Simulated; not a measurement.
Input file:

```
crystal:
  periodic: [false, false, false]
  atoms:
    - {symbol: Ru, position_ang: [-0.524120, 0.017675, -0.480548]}
    - {symbol: C, position_ang: [0.983195, 0.678231, 1.579788]}
    - {symbol: C, position_ang: [2.376283, 1.191240, 1.460906]}
    - {symbol: C, position_ang: [-0.216000, 1.450505, 1.512885]}
    - {symbol: C, position_ang: [-1.344329, 0.564464, 1.583390]}
    - {symbol: C, position_ang: [-0.835624, -0.783292, 1.653783]}
    - {symbol: C, position_ang: [0.588986, -0.708959, 1.581394]}
    - {symbol: H, position_ang: [2.686747, 1.196908, 0.388718]}
    - {symbol: H, position_ang: [3.095656, 0.554131, 2.010965]}
    - {symbol: H, position_ang: [2.462331, 2.229146, 1.835173]}
    - {symbol: H, position_ang: [-0.266706, 2.545792, 1.468350]}
    - {symbol: H, position_ang: [-2.397280, 0.862790, 1.656409]}
    - {symbol: H, position_ang: [-1.434833, -1.696556, 1.757394]}
    - {symbol: H, position_ang: [1.277723, -1.563233, 1.610999]}
    - {symbol: C, position_ang: [1.094660, 0.594355, -1.510628]}
    - {symbol: O, position_ang: [1.606349, 0.666803, -2.563700]}
    - {symbol: C, position_ang: [-1.602765, 0.960101, -1.642374]}
    - {symbol: O, position_ang: [-2.282464, 1.595255, -2.349891]}
    - {symbol: C, position_ang: [-0.732913, -1.695533, -1.466754]}
    - {symbol: C, position_ang: [-1.246380, -1.951666, -2.708593]}
    - {symbol: H, position_ang: [-0.355179, -2.577597, -0.903714]}
    - {symbol: H, position_ang: [-1.638049, -1.151689, -3.358677]}
    - {symbol: H, position_ang: [-1.295308, -2.978858, -3.115254]}
basis:
  gaussian: {orbitals: def2-SVP, initial_orbitals: start.molden}
magnetization: {spin_polarized: true, initial_magnetization: 2}
hamiltonian: {xc: pbe0, dispersion: d4}
scf: {omitted_lower_state_checks: [starts]}
output: {orbitals: {seedname: orbitals}}
```

Run with:

```sh
dft run in.yaml --threads 4 --pin off --events-out ev --progress --plain --max-ram 6963MiB
```

Geometry: PBE-D4/def2-SVP; core potentials replace the inner electrons of Ru.

Level of theory: UKS PBE0-D4/def2-SVP.

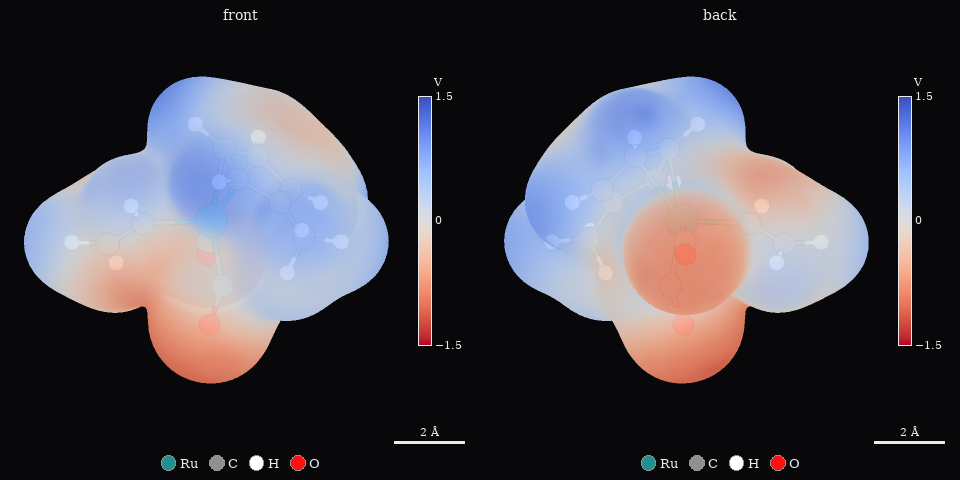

C10H10O2Ru (Ru(C5H4Me)(CO)2(vinyl)) (triplet). The electrostatic potential painted on the density surface at 0.001 e/bohr³, seen from the front and from behind; the colour scale runs from red (negative) to blue (positive).

Where is the surface potential most negative and most positive?

Answer. The most negative region (about −1.0 V) lies over O16, the most positive (about +0.9 V) over H12, H13 and H14. O16 is a likely acceptor of a hydrogen bond.

Time and hardware: the PBE0-D4/def2-SVP single point behind this (23 atoms in its input) took 21 s (wall time) on 4 threads of Arm Neoverse V2. The host was shared, so the time is rough. The program was a development build.
